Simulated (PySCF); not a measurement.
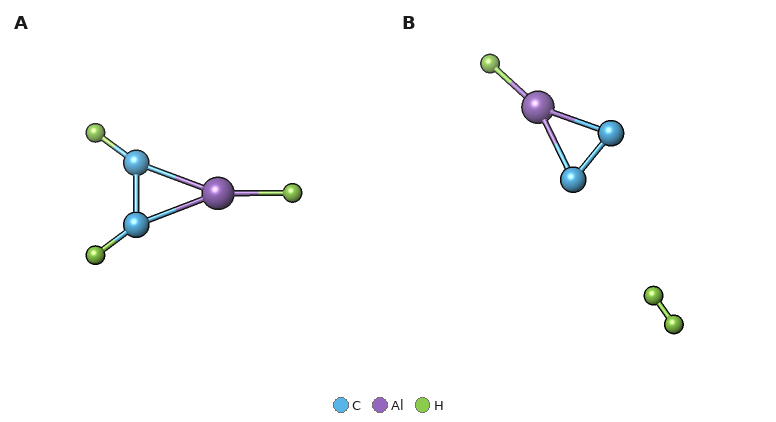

2 stationary structures of one formula. Geometries: PBE0-D4/def2-TZVP. Electronic energies: RHF-CCSD(T) (frozen core)/def2-TZVPP (PySCF 2.14.0), without zero-point energy. No frequency run is at hand to confirm each as a minimum.

> Which is lowest in energy, and by how much?

A is lowest (C2v); B lies 50.4 kcal/mol above it (C1).

Give E(B) − E(A) in kcal/mol at these levels too: B3LYP-D4/def2-TZVPP; PBE0-D4/def2-TZVP; r2SCAN-D4/def2-TZVPP; RHF-CCSD(T) (frozen core)/def2-TZVPP; ωB97M-V/def2-TZVPP; PBE-D4/def2-TZVPP; PBE0-D4/def2-TZVPP.

```tsv
level	E(B) − E(A) (kcal/mol)
B3LYP-D4/def2-TZVPP	+53.4
PBE0-D4/def2-TZVP	+58.9
r2SCAN-D4/def2-TZVPP	+55.6
RHF-CCSD(T) (frozen core)/def2-TZVPP	+50.4
ωB97M-V/def2-TZVPP	+51.4
PBE-D4/def2-TZVPP	+55.8
PBE0-D4/def2-TZVPP	+59.1
```

Timing: 14 timed runs behind this (inputs of 6 atoms) needed 8.2 s to 2.5 min of wall time each (median 22 s), on 2 threads of Arm Neoverse V1. The hosts were shared with other jobs.
